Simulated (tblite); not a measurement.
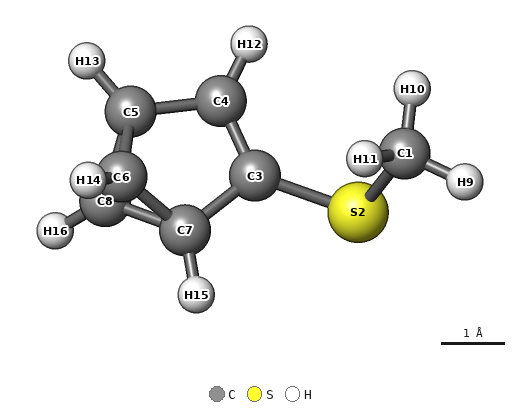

**Figure 1.** The starting structure (ball-and-stick view, seen at an oblique angle; atoms are numbered from 1 in the order of the input). Bond lengths as drawn: C–C 1.34 to 1.52 Å, C–H 1.07 to 1.09 Å and C–S 1.76 to 1.82 Å.

# Saddle-point search of C7H8S

The run: saddle-point search of C7H8S, SMILES CSC1=C[C@@H]2[C@@H]3[C@H]1[C@H]23. Method and program: GFN2-xTB saddle search (eigenvector following) and harmonic vibrations, gas phase (tblite 0.8.0).

## Input
```
{"job": {"xc": "GFN2-xTB", "basis": "xTB", "kind": "saddle"}, "charge": 0, "multiplicity": 1}
C      2.596761    -1.073389    -0.619748
S      1.143918    -0.963774    -1.715932
C      0.072168    -0.032592    -0.678207
C      0.111899     1.231390    -0.250074
C     -1.085340     1.376627     0.623543
C     -1.392136     0.038165     1.269576
C     -1.150883    -0.631224    -0.068602
C     -2.182665     0.455702     0.122202
H      3.242860    -1.833961    -1.045280
H      3.106816    -0.116337    -0.589126
H      2.271148    -1.368648     0.372650
H      0.825587     2.006297    -0.446905
H     -1.316814     2.305661     1.122508
H     -1.602770    -0.294610     2.264105
H     -1.416593    -1.657846    -0.265392
H     -3.223956     0.558539    -0.095319
```

The first line tells a small driver script what to run in tblite; the rest is the geometry in Å.

Run as:
```bash
OMP_NUM_THREADS=1 python <driver script> task.json out
```

## The program's output
```
step      E/eV     max force
  0    -604.18389   0.0492
  1    -604.18482   0.1019
  2    -604.18515   0.0441
  3    -604.18534   0.0428
  4    -604.18408   0.1281
  5    -604.18502   0.0180
  6    -604.18474   0.0274
  7    -604.18426   0.0560
  8    -604.18460   0.0193
  9    -604.18439   0.0223
 10    -604.18418   0.0250
 11    -604.18395   0.0205
 12    -604.18360   0.0322
 13    -604.18322   0.0408
 14    -604.18282   0.0424
 15    -604.18224   0.0231
 16    -604.18157   0.0296
 17    -604.18099   0.0327
 18    -604.18091   0.0306
 19    -604.18094   0.0078
 20    -604.18095   0.0037
lowest wavenumbers (cm-1): -57.9 108.7 130.3 244.3 259.0 444.4
```

## Trajectory as extended XYZ (Å, eV, eV/Å), 7 of the 12 frames kept, from step=0 to step=20
```
16
Properties=species:S:1:pos:R:3:forces:R:3 step=0 energy=-604.18389
C     2.5968   -1.0734   -0.6197    0.0140   0.0140  -0.0020
S     1.1439   -0.9638   -1.7159    0.0100   0.0120  -0.0190
C     0.0722   -0.0326   -0.6782   -0.0160  -0.0120  -0.0050
C     0.1119    1.2314   -0.2501    0.0070  -0.0350   0.0050
C    -1.0853    1.3766    0.6235    0.0180  -0.0060   0.0110
C    -1.3921    0.0382    1.2696   -0.0170  -0.0020   0.0050
C    -1.1509   -0.6312   -0.0686   -0.0200  -0.0100   0.0030
C    -2.1827    0.4557    0.1222   -0.0130   0.0130  -0.0040
H     3.2429   -1.8340   -1.0453    0.0230   0.0170   0.0000
H     3.1068   -0.1163   -0.5891    0.0150   0.0220   0.0140
H     2.2711   -1.3686    0.3727    0.0020  -0.0030  -0.0070
H     0.8256    2.0063   -0.4469    0.0050  -0.0200  -0.0110
H    -1.3168    2.3057    1.1225    0.0200   0.0020  -0.0130
H    -1.6028   -0.2946    2.2641   -0.0020  -0.0070  -0.0050
H    -1.4166   -1.6578   -0.2654   -0.0380  -0.0090   0.0300
H    -3.2240    0.5585   -0.0953   -0.0080   0.0240  -0.0020
16
Properties=species:S:1:pos:R:3:forces:R:3 step=3 energy=-604.18534
C     2.5802   -1.0754   -0.6047    0.0140   0.0140   0.0140
S     1.1593   -0.9354   -1.7413    0.0050  -0.0040   0.0110
C     0.0672   -0.0314   -0.6988   -0.0060  -0.0090  -0.0010
C     0.1072    1.2330   -0.2734    0.0040  -0.0130   0.0030
C    -1.0769    1.3771    0.6163    0.0060  -0.0030   0.0020
C    -1.3717    0.0387    1.2684   -0.0080   0.0000   0.0000
C    -1.1462   -0.6337   -0.0712   -0.0090  -0.0030   0.0010
C    -2.1785    0.4522    0.1311   -0.0030   0.0060  -0.0010
H     3.2583   -1.7973   -1.0487    0.0030   0.0280   0.0070
H     3.0684   -0.1102   -0.5014   -0.0220  -0.0220  -0.0020
H     2.2270   -1.4331    0.3586    0.0230   0.0090  -0.0350
H     0.8143    2.0092   -0.4880    0.0050  -0.0140   0.0010
H    -1.3027    2.3074    1.1150    0.0090   0.0010  -0.0030
H    -1.5663   -0.2945    2.2661   -0.0060   0.0000  -0.0030
H    -1.4166   -1.6616   -0.2561   -0.0160  -0.0020   0.0080
H    -3.2230    0.5551   -0.0720   -0.0010   0.0110  -0.0020
16
Properties=species:S:1:pos:R:3:forces:R:3 step=7 energy=-604.18426
C     2.5632   -1.0921   -0.5926    0.0170   0.0060   0.0200
S     1.1725   -0.9049   -1.7596    0.0020  -0.0070   0.0150
C     0.0694   -0.0197   -0.7111   -0.0020  -0.0050   0.0010
C     0.0989    1.2475   -0.2942    0.0020  -0.0070   0.0020
C    -1.0770    1.3848    0.6064    0.0010  -0.0030   0.0010
C    -1.3511    0.0473    1.2696   -0.0050   0.0020  -0.0010
C    -1.1310   -0.6319   -0.0673   -0.0040   0.0000   0.0010
C    -2.1731    0.4451    0.1377    0.0010   0.0030   0.0010
H     3.2789   -1.7545   -1.0701   -0.0110   0.0320   0.0150
H     3.0141   -0.1223   -0.3986   -0.0260  -0.0390  -0.0100
H     2.1946   -1.5364    0.3287    0.0290   0.0190  -0.0440
H     0.7948    2.0294   -0.5240    0.0040  -0.0100   0.0030
H    -1.3074    2.3162    1.1009    0.0040   0.0000  -0.0010
H    -1.5320   -0.2817    2.2712   -0.0060   0.0020  -0.0010
H    -1.3943   -1.6636   -0.2411   -0.0080   0.0010   0.0010
H    -3.2205    0.5367   -0.0559    0.0010   0.0060  -0.0020
16
Properties=species:S:1:pos:R:3:forces:R:3 step=10 energy=-604.18418
C     2.5607   -1.0962   -0.5913    0.0090   0.0040   0.0070
S     1.1748   -0.8992   -1.7620   -0.0010  -0.0080   0.0080
C     0.0704   -0.0173   -0.7120   -0.0020  -0.0050   0.0020
C     0.0973    1.2506   -0.2972    0.0020  -0.0060   0.0020
C    -1.0778    1.3867    0.6045    0.0010  -0.0020   0.0000
C    -1.3482    0.0497    1.2702   -0.0040   0.0010   0.0000
C    -1.1277   -0.6313   -0.0657   -0.0040   0.0000   0.0010
C    -2.1722    0.4437    0.1385    0.0000   0.0030   0.0000
H     3.2835   -1.7453   -1.0749   -0.0010   0.0180   0.0030
H     3.0032   -0.1272   -0.3796   -0.0130  -0.0110  -0.0050
H     2.1912   -1.5574    0.3202    0.0170   0.0070  -0.0170
H     0.7910    2.0337   -0.5295    0.0050  -0.0080   0.0030
H    -1.3098    2.3185    1.0976    0.0040   0.0000   0.0000
H    -1.5273   -0.2779    2.2726   -0.0060   0.0010   0.0000
H    -1.3892   -1.6638   -0.2373   -0.0070   0.0010   0.0010
H    -3.2200    0.5326   -0.0541    0.0000   0.0060  -0.0020
16
Properties=species:S:1:pos:R:3:forces:R:3 step=12 energy=-604.18360
C     2.5546   -1.1075   -0.5879    0.0100   0.0030   0.0110
S     1.1806   -0.8841   -1.7680    0.0000  -0.0070   0.0090
C     0.0733   -0.0101   -0.7140   -0.0010  -0.0040   0.0010
C     0.0927    1.2597   -0.3048    0.0020  -0.0050   0.0010
C    -1.0807    1.3921    0.5995    0.0010  -0.0020   0.0000
C    -1.3405    0.0562    1.2719   -0.0040   0.0010  -0.0010
C    -1.1187   -0.6295   -0.0614   -0.0030   0.0000   0.0000
C    -2.1699    0.4396    0.1406    0.0000   0.0020   0.0000
H     3.2944   -1.7239   -1.0886   -0.0060   0.0190   0.0080
H     2.9772   -0.1402   -0.3314   -0.0140  -0.0200  -0.0080
H     2.1823   -1.6119    0.2996    0.0190   0.0120  -0.0230
H     0.7804    2.0463   -0.5433    0.0040  -0.0070   0.0030
H    -1.3176    2.3244    1.0891    0.0030   0.0000   0.0000
H    -1.5151   -0.2679    2.2762   -0.0050   0.0010   0.0000
H    -1.3743   -1.6644   -0.2277   -0.0060   0.0010   0.0000
H    -3.2187    0.5211   -0.0499    0.0000   0.0050  -0.0020
16
Properties=species:S:1:pos:R:3:forces:R:3 step=16 energy=-604.18157
C     2.5348   -1.1421   -0.5787    0.0010   0.0050   0.0120
S     1.2018   -0.8304   -1.7861    0.0050  -0.0020   0.0130
C     0.0838    0.0170   -0.7205   -0.0010  -0.0010   0.0000
C     0.0767    1.2913   -0.3257    0.0000  -0.0040   0.0000
C    -1.0918    1.4074    0.5865   -0.0010  -0.0030   0.0000
C    -1.3160    0.0733    1.2761   -0.0020   0.0020  -0.0020
C    -1.0877   -0.6228   -0.0502   -0.0010   0.0010   0.0000
C    -2.1620    0.4250    0.1468    0.0020   0.0010   0.0010
H     3.3117   -1.6826   -1.1094   -0.0050   0.0070   0.0070
H     2.9167   -0.1945   -0.2092   -0.0100  -0.0220  -0.0110
H     2.1466   -1.7449    0.2379    0.0120   0.0170  -0.0210
H     0.7441    2.0900   -0.5811    0.0000  -0.0050   0.0020
H    -1.3462    2.3396    1.0674    0.0020  -0.0010   0.0000
H    -1.4762   -0.2422    2.2855   -0.0020   0.0000  -0.0010
H    -1.3225   -1.6649   -0.2026   -0.0020   0.0020   0.0000
H    -3.2138    0.4808   -0.0369    0.0020   0.0020   0.0000
16
Properties=species:S:1:pos:R:3:forces:R:3 step=20 energy=-604.18095
C     2.5181   -1.1658   -0.5728    0.0010   0.0000   0.0020
S     1.2230   -0.7799   -1.7992    0.0000   0.0010   0.0000
C     0.0944    0.0439   -0.7261    0.0000   0.0000   0.0000
C     0.0628    1.3196   -0.3376    0.0000   0.0000   0.0000
C    -1.1028    1.4164    0.5802    0.0000   0.0000   0.0000
C    -1.2962    0.0814    1.2776    0.0000   0.0000   0.0000
C    -1.0596   -0.6169   -0.0457    0.0000   0.0000   0.0000
C    -2.1545    0.4100    0.1509    0.0000   0.0000   0.0000
H     3.2991   -1.6984   -1.1050   -0.0010   0.0010   0.0020
H     2.9061   -0.2409   -0.1570   -0.0010  -0.0030  -0.0010
H     2.0997   -1.7927    0.2090    0.0010   0.0020  -0.0030
H     0.7121    2.1299   -0.6019    0.0000   0.0000   0.0000
H    -1.3738    2.3455    1.0580    0.0000   0.0000   0.0000
H    -1.4453   -0.2317    2.2895    0.0000   0.0000   0.0000
H    -1.2751   -1.6640   -0.1918    0.0000   0.0000   0.0000
H    -3.2080    0.4436   -0.0279    0.0000   0.0000   0.0000
```

## Summary

- outcome: converged
- total energy: −604.1809 eV
- point group: C1
- hardware: 1 CPU thread, shared host
- wall time: 10 s
- peak memory: 0.2 GiB

Hardware used: one thread of AMD EPYC. The machine was shared with other jobs.
